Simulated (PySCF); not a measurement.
C₅H₁₁ClOSi₂

Input file:

```
{"job": {"kind": "nmr", "xc": "PBE0", "basis": "pcSseg-1"}, "charge": 0, "multiplicity": 1}
C      2.607619     0.492214    -0.878479
C      1.114687     0.396362    -0.725799
O      0.351076     0.875897    -1.547164
C      0.598863    -0.232366     0.508700
C     -0.346316    -1.408252     0.220292
C     -1.464408    -1.037085    -0.747952
Cl    -2.773253    -2.254269    -0.604628
Si    -2.109967     0.750159    -0.390147
Si    -0.514904     1.189476     1.233588
H      3.030148     0.972567     0.001854
H      2.866537     1.059181    -1.768768
H      3.029959    -0.508765    -0.950559
H      1.409743    -0.570163     1.153615
H      0.224754    -2.256630    -0.172340
H     -0.788332    -1.728723     1.168515
H     -1.119509    -1.122526    -1.777510
H     -3.462506     0.618621     0.179807
H     -2.219706     1.532657    -1.614215
H      0.287143     2.417173     1.246711
H     -0.726775     0.825149     2.642049
```

Command:

```sh
OMP_NUM_THREADS=1 python probes_run.py task.json out
```

Geometry: GFN2-xTB.

These are results of PBE0/pcSseg-1, SCF density, gas phase, non-relativistic (PySCF), not measurements.

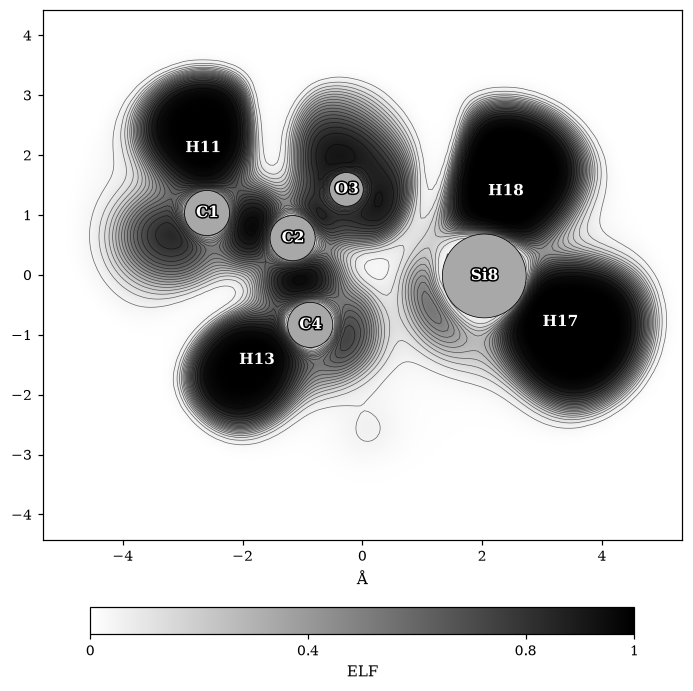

Figure 1. ELF on the plane of atoms H17, Si8 and H18. Grey discs cover the atomic cores.

Question: Interpret the plot.

Answer:
- The section cuts through C, O, Si and H sites.
- C–O (1.22 Å): the ELF peaks at about 0.85 between the atoms; a short, multiple covalent bond.
- C–C (1.48 Å): the ELF peaks at about 0.95 between the atoms, as expected for a covalent bond.
- C–H (1.09 Å): the ELF climbs to about 1 towards the hydrogen, as it does in any bond to H (an ordinary covalent bond to hydrogen).
- C–C (1.50 Å): the ELF peaks at about 0.95 between the atoms: a covalent bond.
- The ELF also peaks beside O3, away from the bonds: lone-pair regions.

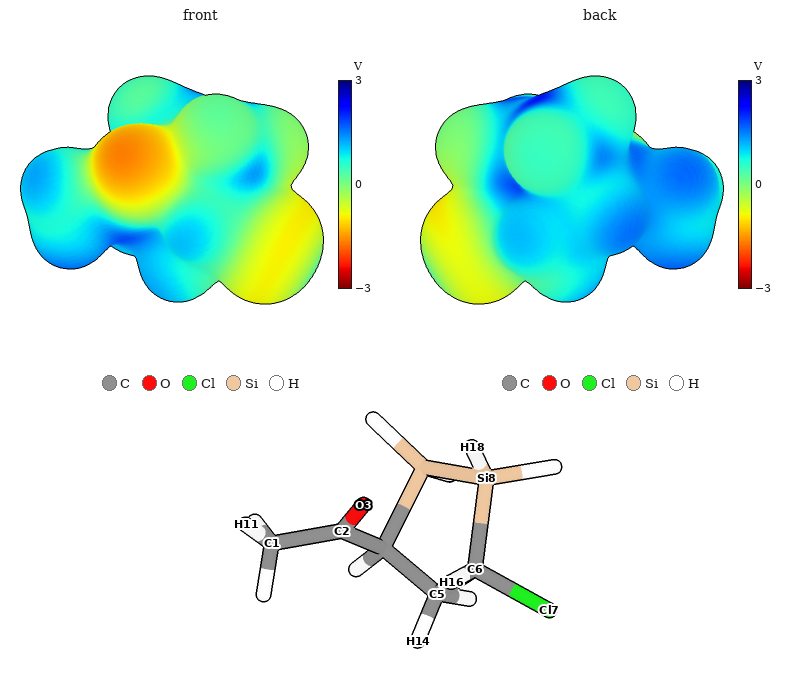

Figure 2. The electrostatic potential painted on the density surface at 0.004 e/bohr³, seen from the front and from behind; red is negative and blue positive. The bare structure is drawn below in the same view.

Question: Describe the electrostatic potential map.

Answer: The most negative region (about −1.6 V, or −37 kcal/mol for a unit charge) lies over O3, the most positive (about +1.9 V, or +44 kcal/mol for a unit charge) over Si9. Cl7 shows a σ-hole: about +0.3 V at the tip opposite its bond, against about −0.8 V, or −18 kcal/mol for a unit charge on its flanks. O3 is a likely acceptor of a hydrogen bond.

The PBE0/pcSseg-1 NMR shielding run behind this (20 atoms in its input) took 55 s on one thread of Arm Neoverse V2, with a peak memory of 1.1 GiB. The host was shared, so the time is rough.
